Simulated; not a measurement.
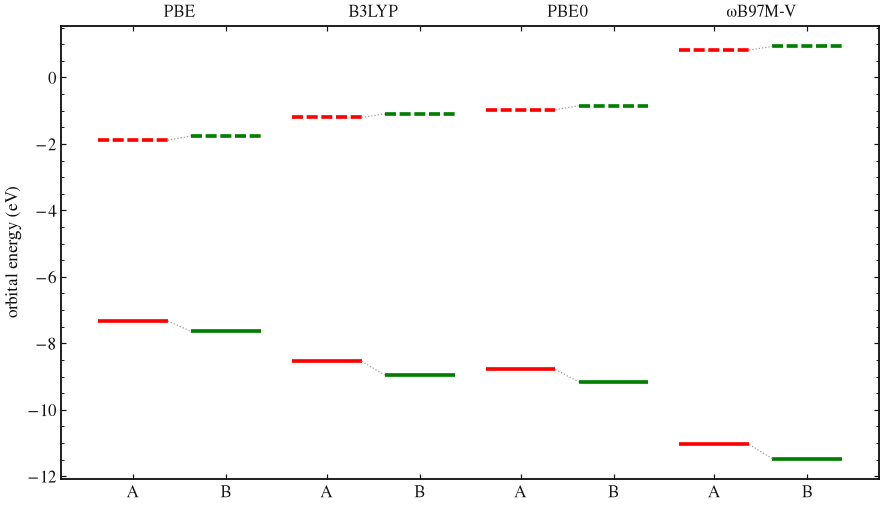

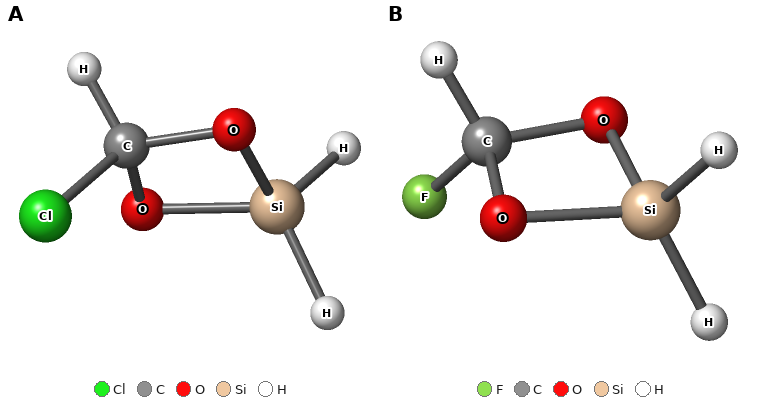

One change: A, CH₃ClO₂Si (SMILES ClC1O[SiH2]O1), becomes B, CH₃FO₂Si (SMILES FC1O[SiH2]O1). Cl on C is replaced by F. HOMO (solid) and LUMO (dashed) computed in def2-TZVPP at PBE0-D4/def2-TZVP geometries, both minima by their frequencies, gas phase. Empty levels above zero depend strongly on the basis.

What does the change do to HOMO and LUMO?

Answer. PBE: the HOMO falls by 0.31 eV, the LUMO rises by 0.13 eV, and the separation goes from 5.44 to 5.89 eV. B3LYP: the HOMO falls by 0.42 eV, the LUMO rises by 0.11 eV, and the separation goes from 7.34 to 7.86 eV. PBE0: the HOMO falls by 0.37 eV, the LUMO rises by 0.12 eV, and the separation goes from 7.82 to 8.31 eV. ωB97M-V: the HOMO falls by 0.43 eV, the LUMO rises by 0.11 eV, and the separation goes from 11.87 to 12.41 eV.

Do the functionals agree on the effect?

Answer. They agree on the direction for both levels; the HOMO shift lies between −0.43 and −0.31 eV and the LUMO shift between 0.11 and 0.13 eV, while the separations themselves differ by up to 6.5 eV between functionals.
